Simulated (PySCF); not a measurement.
C2O4Pb (Pb(ox))

```yaml
atoms:
  - { symbol: Pb, position_ang: [0.0000, 0.0000, -0.6302] }
  - { symbol: O, position_ang: [1.3579, 0.0000, 1.0307] }
  - { symbol: O, position_ang: [-1.3579, 0.0000, 1.0307] }
  - { symbol: C, position_ang: [0.7831, 0.0000, 2.2309] }
  - { symbol: C, position_ang: [-0.7831, 0.0000, 2.2309] }
  - { symbol: O, position_ang: [1.3917, 0.0000, 3.2611] }
  - { symbol: O, position_ang: [-1.3917, 0.0000, 3.2611] }
```

Core potentials replace the inner electrons of Pb.

Theory: PySCF, RKS PBE0, Pb def2-SVP with ECP60, O def2-SVP, C def2-SVP; non-relativistic Hamiltonian with scalar-relativistic core potentials where named; density fitting.

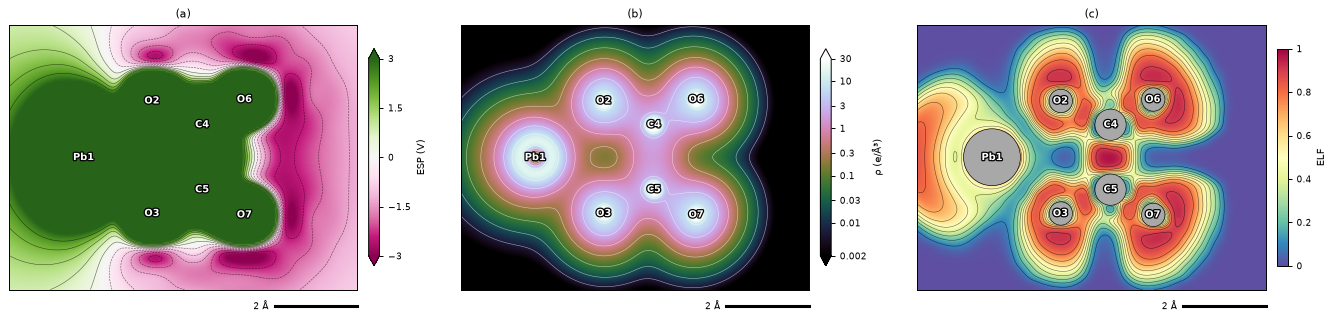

Figure 1. (a) electrostatic potential; (b) electron density; (c) ELF on the molecular plane. Grey discs cover the atomic cores in the ELF map.

> Read the bonding off the picture.

- The plane passes through Pb, O and C nuclei.
- C–O (1.20 Å): ρ at the midpoint is about 3.4 e/Å³; the ELF peaks at about 0.85 between the atoms (a multiple bond).
- C–C (1.57 Å): ρ at the midpoint is about 1.6 e/Å³; the ELF peaks at about 0.95 between the atoms, as expected for a covalent bond.
- Pb–O (2.15 Å): the density is about 0.62 e/Å³ at the midpoint; the ELF peaks at about 0.85 in the valence shell of O, 0.6 Å from its nucleus, and drops to about 0.15 between the two atoms.
- C–O (1.33 Å): ρ at the midpoint is about 2.5 e/Å³; the ELF peaks at about 0.85 between the atoms: a polar covalent bond.
- The ELF also peaks beside O3, O7, O6 and O2, away from the bonds: lone-pair regions.
- In this plane, outside the dense part of the molecule, the potential is most negative (−3.4 V) near O6 and O7.

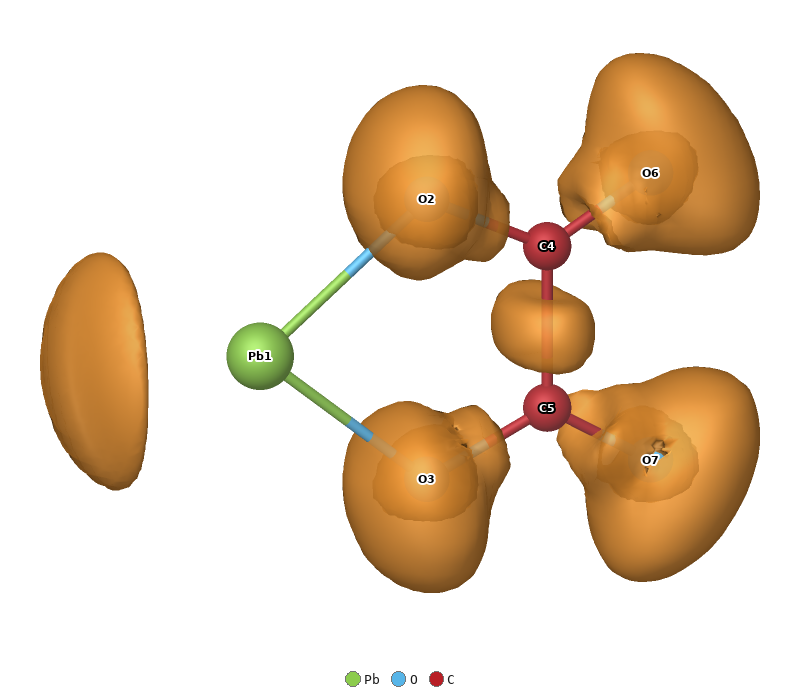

Figure 2. Isosurface of the ELF at 0.75 (orange), seen at a tilt. Only the valence region is drawn (cores and ρ < 0.01 e/Å³ removed).

> Where are the electrons localised?

The ELF exceeds this value in one region between bonded C–C atoms (shared pairs), four regions on O in which the atom's valence shell and bonds are merged and one lobe on Pb, pointing away from the bonds (lone pairs).

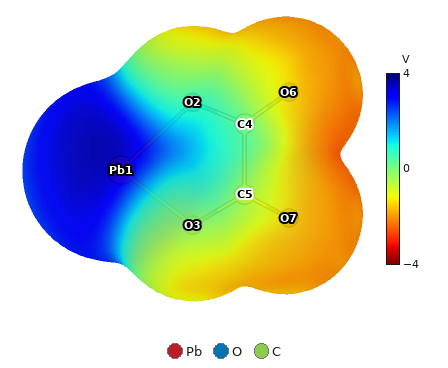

Figure 3. The molecular electrostatic potential painted on the density surface at 0.002 e/bohr³, seen at a tilt; red is negative and blue positive.

> Which sites attract a positive test charge, and which a negative one?

A positive charge is drawn to the negative regions and a negative charge to the positive ones. The most negative region (about −2.4 V) lies over O6 and O7, the most positive (about +3.7 V) over Pb1.

The PySCF run behind this (7 atoms in its input) took 16 s of wall time on 2 threads of Arm Neoverse V1. The host was shared with other jobs, which can slow a run.
